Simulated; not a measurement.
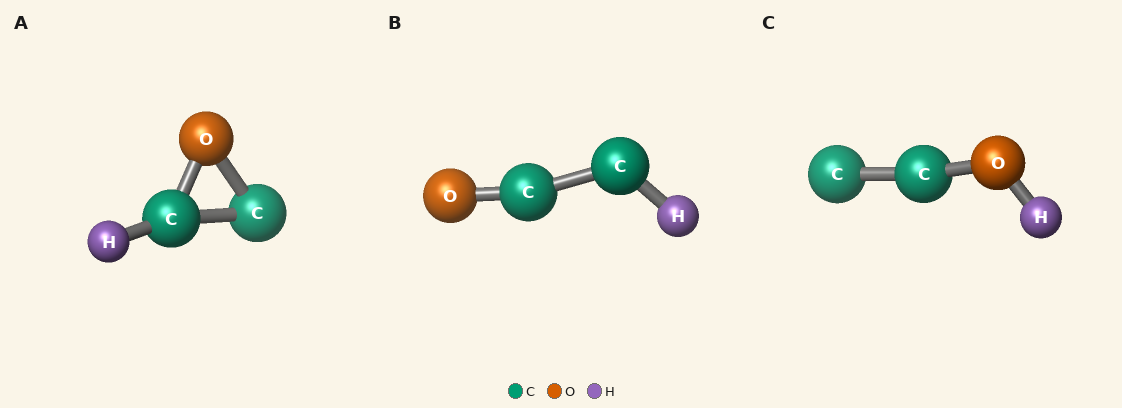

3 stationary structures of one formula. The species has charge +1 and is a spin singlet. Geometries: PBE0-D4/def2-TZVP. Electronic energies: RHF-CCSD(T) (frozen core)/def2-TZVPP, without zero-point energy. No frequency run is at hand to confirm each as a minimum.

> Rank them by energy, lowest first.

B is lowest; A lies 0.859 eV above it (Cs), C lies 2.227 eV above it.

Run times: 3 timed runs behind this (CCSD(T)/def2-TZVPP; inputs of 4 atoms) took 3.1 to 4.7 s of wall time each, on 2 threads of Arm Neoverse V2. The hosts were shared, and the program was a development build.
